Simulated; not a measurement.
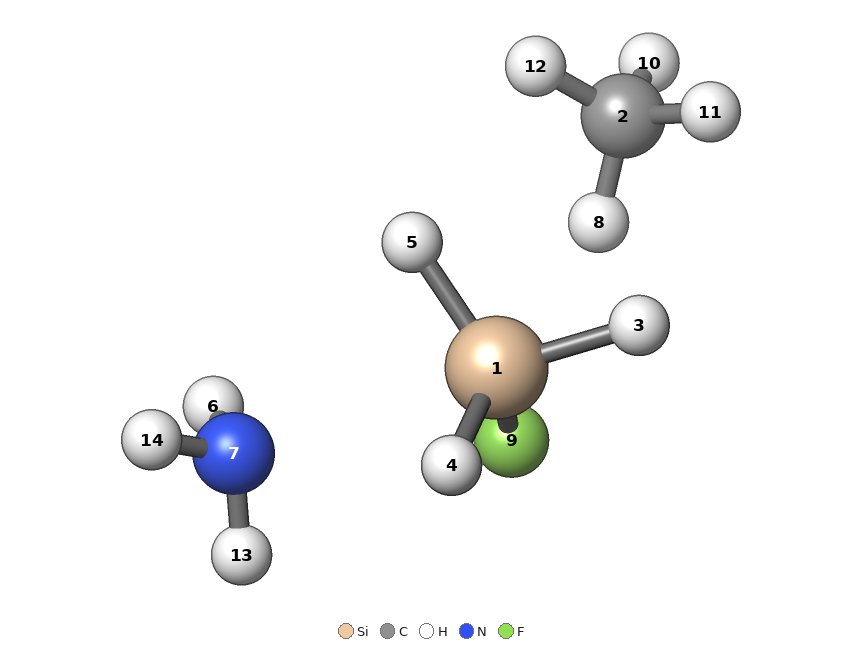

The atoms are numbered. The computed structure is the end point of a PBE0-D4/def2-TZVP optimisation. No frequency run is at hand to confirm it as a minimum.

Which atoms are bonded, and how long are the bonds?

```csv
bond,length (Å)
Si1–H3,1.491
Si1–H4,1.480
Si1–H5,1.479
Si1–F9,1.608
C2–H8,1.090
C2–H10,1.090
C2–H11,1.090
C2–H12,1.090
H6–N7,1.013
N7–H13,1.013
N7–H14,1.013
```

Timing: the PBE0-D4/def2-TZVP run behind this (14 atoms in its input) needed 5.1 min of wall time on 8 threads of AMD EPYC. The host was shared, and the program was a development build.
